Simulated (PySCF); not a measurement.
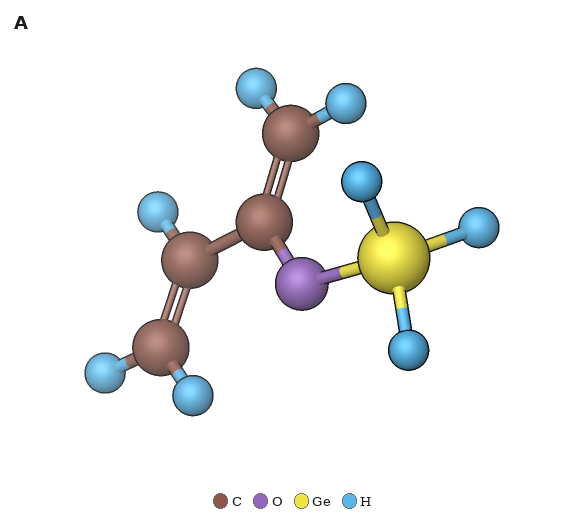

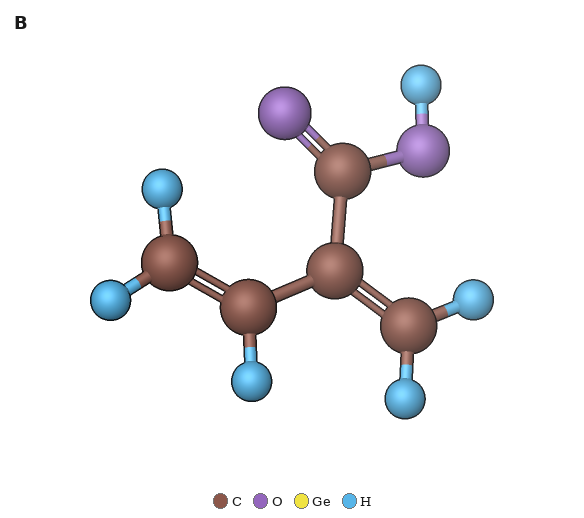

Two related species, optimised with PBE0-D3(BJ)/def2-SVP; properties computed with PySCF 2.14.0. Both: charge 0, singlet.

### What are A and B?

A is C4H8GeO, B is C5H6O2 (C=CC(=C)C(=O)O).

Compare them. With ωB97X-D/def2-SVPD: dipole moment (D), HOMO–LUMO gap (eV), HOMO energy (Kohn–Sham orbital) (eV), lowest vertical singlet excitation (eV), mean static polarisability (bohr³).

```tsv
quantity	A	B
dipole moment (D)	1.26	1.86
HOMO–LUMO gap (eV)	9.27	8.88
HOMO energy (Kohn–Sham orbital) (eV)	−8.20	−8.92
lowest vertical singlet excitation (eV)	5.60	5.01
mean static polarisability (bohr³)	86.8	71.2
```

Each is one conformer, and no frequency run is at hand to confirm it as a minimum.

Timing: 4 timed runs behind this (inputs of 13 to 14 atoms) needed 52 s to 3.1 min of wall time each, on one thread (processor not recorded).
